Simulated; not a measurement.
Ga$_{2}$SbP$_{3}$

Input

```
crystal:
  lattice:
    - [3.01866232, 1.7428255, 4.83811144]
    - [-3.01866232, 1.7428255, 4.83811144]
    - [0.0, -3.48565101, 4.83811144]
  atoms:
    - { symbol: Ga, position: [0.62478392, 0.62478392, 0.62478392] }
    - { symbol: Ga, position: [0.37521608, 0.37521608, 0.37521608] }
    - { symbol: Sb, position: [0.0, 0.0, 0.0] }
    - { symbol: P, position: [0.0, 0.5, 0.0] }
    - { symbol: P, position: [0.5, 0.0, 0.0] }
    - { symbol: P, position: [0.0, 0.0, 0.5] }
kpoints:
  mp_grid: { grid: [4, 4, 4] }
hamiltonian:
  xc: pbesol
scf:
  occupations: { method: fermi_dirac, width: 0.03 }
relax:
  f_tol: 0.01
  cell: {}
  max_steps: 120
output:
  write_density: true
  write_potential: true
  elf: true
  volumetric_format: npy
```

Run with:

```sh
dft run input.yaml --threads 2 --pin off --max-ram 29491MiB --backend cpu --events-out ev --progress --plain --runs-dir out
```

Below, planes, directions and counts refer to the conventional cell (a = 5.18 Å, b = 5.18 Å, c = 14.44 Å, α = 90.00°, β = 90.00°, γ = 120.00°).

The fields are those of the relaxed geometry.

Space group R-3m; a cell that goes back to a database of computed crystals (as listed there, or changed since), not necessarily the ambient phase; started from the Li2GaCu3-166 prototype, which need not be the ambient phase.

Theory: DFT, PBEsol, plane waves, PAW.

In a PAW calculation such maps are meaningful between the atoms, not at the nuclei.

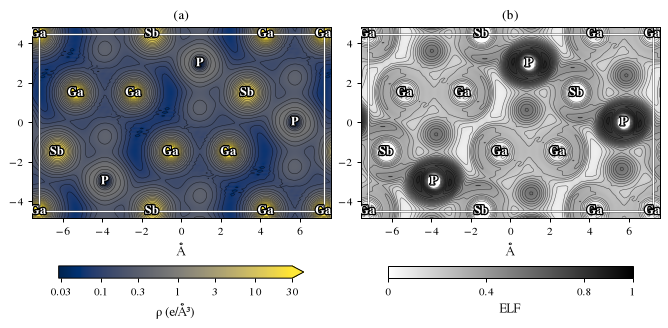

Figure 1. (a) valence pseudo-density; (b) ELF on the (110) plane of the conventional cell.

### What does the map show?

- Atoms in the plane: Ga, Sb and P.
- Sb–P (2.83 Å): ρ at the midpoint is about 0.29 e/Å³; the ELF peaks at about 0.80 in the valence shell of P, 0.8 Å from its nucleus, and drops to about 0.35 between the two atoms.
- Ga–Ga (2.92 Å): ρ is about 0.16 e/Å³ halfway; the ELF is about 0.25 at the midpoint; no shared electron pair shows on this line.
- Between the atoms the lowest density in this plane is 0.04 e/Å³.
- The features right at Ga lie inside the PAW spheres, where the map follows smoothed inner orbitals and isn't to be read closely.

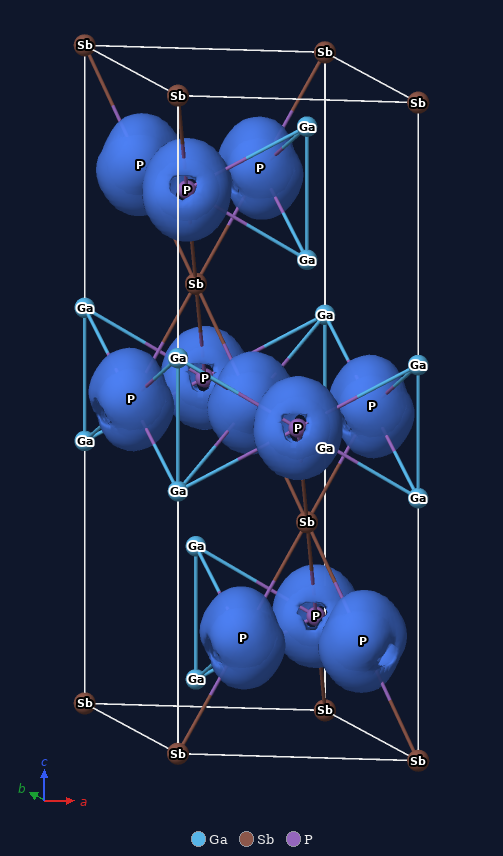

Figure 2. Isosurface of the electron localisation function at 0.75 (blue), seen slightly off an axis. Only the valence region is drawn (cores and ρ < 0.01 e/Å³ removed). Sticks mark near contacts.

### What do the ELF domains correspond to?

The ELF exceeds this value in nine regions wrapped around P (the valence shell of each), counted in one cell of 18 atoms. Any copies at cell faces, edges or corners count once.

The PBEsol relaxation behind this (6 atoms in its input) took 21 s (wall time) on 2 threads of AMD EPYC 7R13 (Zen 3), with a peak memory of 0.62 GiB. The host was shared, and the program was a development build.
